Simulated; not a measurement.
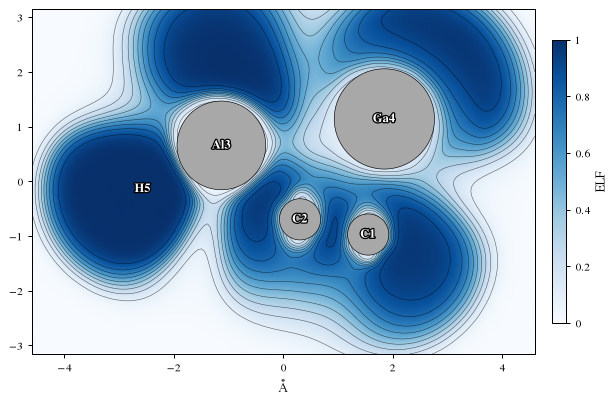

The picture shows: C$_{2}$HAlGa (charge −1). ELF on the molecular plane. Grey discs cover the atomic cores.

Geometry: B3LYP-D3(BJ)/def2-SVPD.

These are results of an electronic-structure code, the program, isolated molecule in a Gaussian basis; Kohn-Sham density functional theory, functional PBE0, not measurements.

```xyz
5

C    -0.8636    0.5200    1.0335
C    -0.5950    1.5802    0.3758
Al    0.6597    3.0436   -0.0479
Ga    1.0707    0.7731    1.8993
H    -0.0531    4.0194   -1.1783
```

### Describe what can be read from this map.

The section cuts through C, Al, Ga and H sites.
C–C (1.28 Å): the ELF peaks at about 0.90 between the atoms: a short, multiple covalent bond.
C–Al (1.97 Å): the ELF peaks at about 0.95 in the valence shell of C, 0.7 Å from its nucleus, and is about 0.80 at the midpoint.
C–Ga (2.13 Å): the ELF peaks at about 0.70 in the valence shell of C, 0.7 Å from its nucleus, and is about 0.35 at the midpoint.
Al–H (1.65 Å): the ELF climbs to about 1 towards the hydrogen.
C–Ga (2.40 Å): the ELF peaks at about 0.70 in the valence shell of C, 0.7 Å from its nucleus, and is about 0.40 at the midpoint.
The ELF also peaks beside C1 and Al3, away from the bonds: lone-pair regions.

Timing: the run behind this (5 atoms in its input) took 9.3 s (wall time) on 2 threads of Intel Xeon at 2.5 GHz (Skylake/Cascade Lake). The command was `dft run input.yaml --threads 2 --pin off --max-ram 4350MiB --events-out events.jsonl --progress --plain --runs-dir runs`. The host was shared, so the time is rough. The program was a development build.
